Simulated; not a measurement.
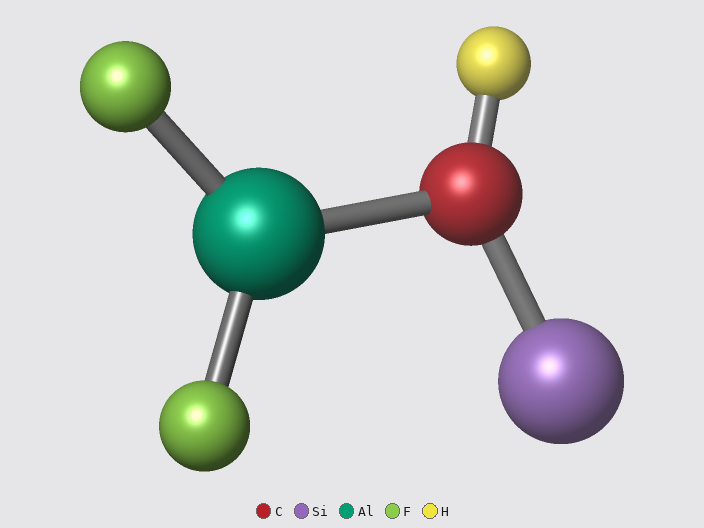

The picture shows a molecular structure as a ball-and-stick model.

Count the atoms of each element.

CHAlF₂Si, 6 atoms: 1 carbon, 1 hydrogen, 1 aluminium, 2 fluorine and 1 silicon.

Count the bonded pairs by element.

2 Al–F, 1 C–Si, 1 C–Al, 1 C–H. Sticks follow a distance rule.

The parts below concern this one geometry. Atoms keep their numbers from picture to picture. The geometry was computed by an optimisation with PBE0-D4/def2-TZVP. No frequency run is at hand to confirm it as a minimum.

### Symmetry

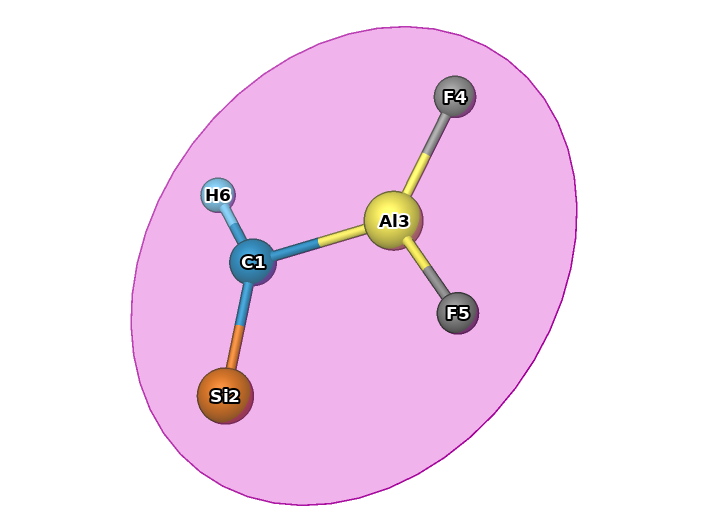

A disc through the centre of mass is drawn in. Depth is shown by fading: the farther an atom, the more it takes the colour of the background. No frequency run is at hand to confirm it as a minimum.

Is the plane of the disc a mirror plane of the structure?

Yes. The reflection leaves C1, Si2, Al3, F4, F5, H6 in place. The point group is Cs.

### Charges

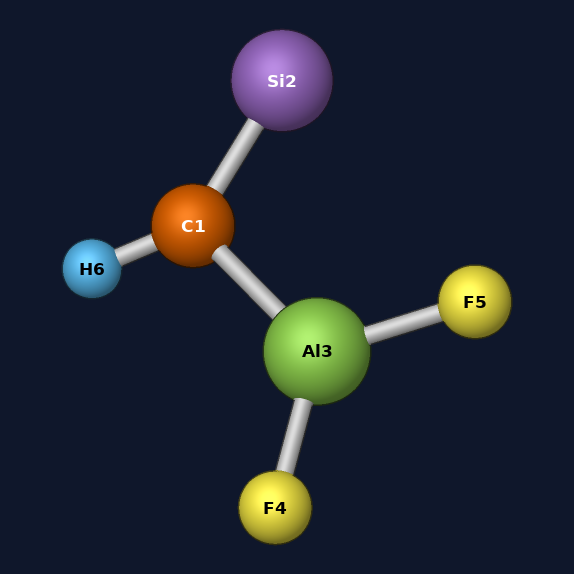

The questions are on Mulliken charges. No frequency run is at hand to confirm it as a minimum. Method: RKS PBE0-D4/def2-TZVP.

Which atom carries the highest charge (most positive or least negative)?

Al3 (0.75 e).

And the lowest?

C1 (−0.45 e).

Give the Mulliken charges atom by atom.

| atom | value (e) |
| --- | --- |
| C1 | −0.45 |
| Si2 | 0.21 |
| Al3 | 0.75 |
| F4 | −0.34 |
| F5 | −0.34 |
| H6 | 0.18 |

### Electronic properties

No frequency run is at hand to confirm it as a minimum. Method: RKS PBE0-D4/def2-TZVPP.

What is the HOMO energy (Kohn–Sham orbital)?

−7.53 eV.

What is the HOMO–LUMO gap?

4.93 eV.

### Dipole moment

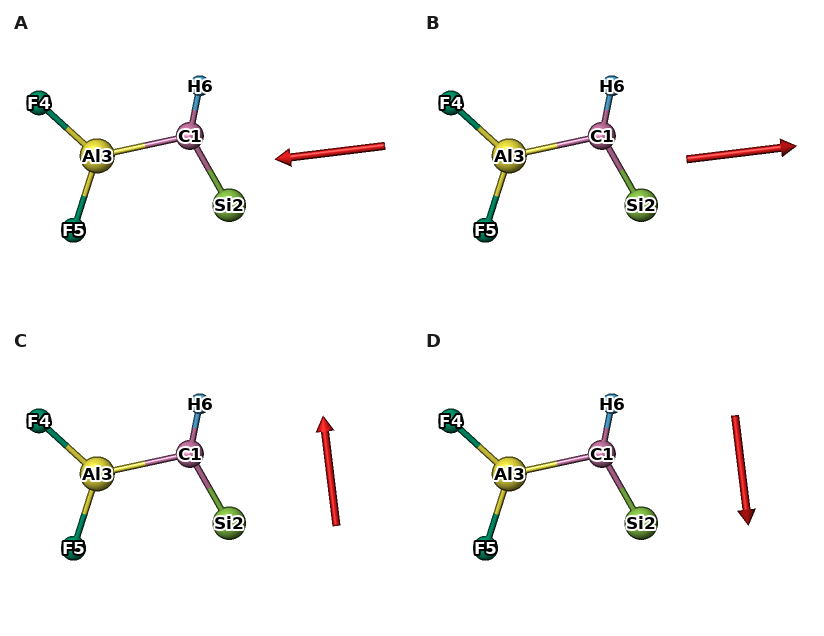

The same molecule four times, each with an arrow. No frequency run is at hand to confirm it as a minimum. Method: RKS PBE0-D4/def2-TZVP.

Which arrow points along the dipole moment, from the negative to the positive end?

B. The dipole moment is 2.57 D; it points from the side of F4 to the side of Si2 (the outermost atoms at the two ends).

Mulliken values depend strongly on the basis set and can even reverse the polarity of a bond.

Wall time of the runs with 6 atoms in the input: PBE0-D4/def2-TZVPP, 3.4 s; PBE0-D4/def2-TZVP, 61 s. They ran on 2 threads of Arm Neoverse V2. Launch command: `dft run in.yaml --threads 2 --pin off --events-out ev --progress --plain --max-ram 4352MiB`. The times give a sense of scale, and aren't a controlled comparison. The hosts were shared, and the program was a development build.
